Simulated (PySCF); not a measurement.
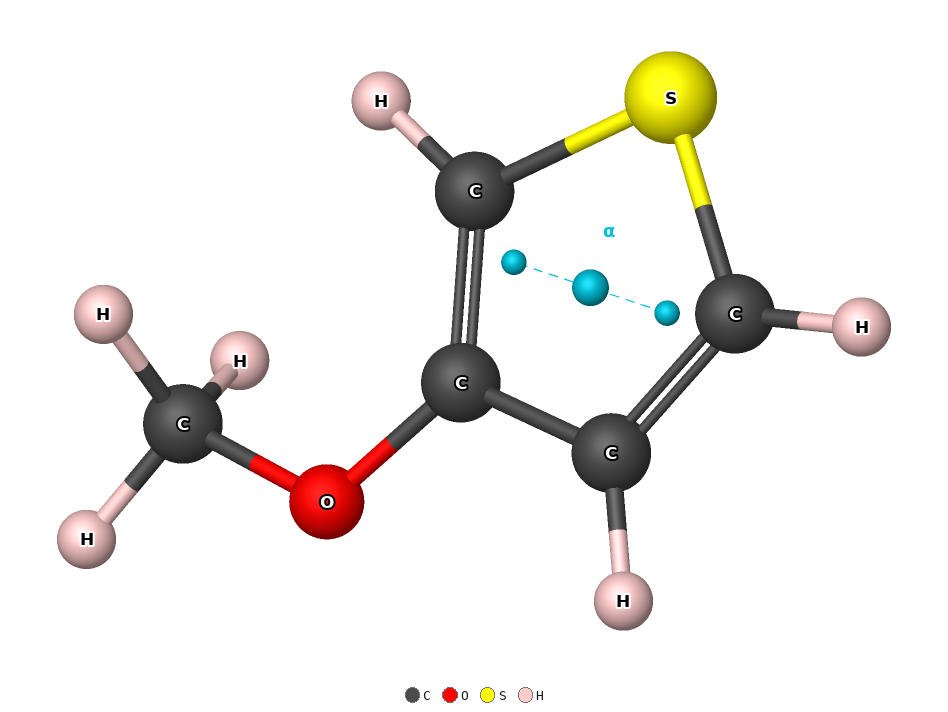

The small points mark where nucleus-independent chemical shifts (NICS) were computed: at the centre of each lettered ring and 1 Å above and below it. The geometry was computed by an optimisation with PBE0-D3(BJ)/def2-SVP. No frequency run is at hand to confirm it as a minimum. Level of theory: GIAO WP04/pcSseg-1 NMR shielding, non-relativistic, IEF-PCM chloroform (PySCF 2.14.0).

Give NICS(0), NICS(1) and the out-of-plane component NICS(1)zz for each ring (means of the two sides).

```
ring  members  NICS(0)  NICS(1)  NICS(1)zz
   α      C4S    −13.3    −10.2      −23.3
```

Values in ppm.

> What do the values say about the ring currents?

Ring α: diatropic, as in an aromatic ring. NICS is one index among several.

Run time: the WP04/pcSseg-1 NMR shielding run behind this (13 atoms in its input) took 14 s (wall time) on one thread of Arm Neoverse V1, with a peak memory of 0.81 GiB. The host was shared with other jobs, which can slow a run.
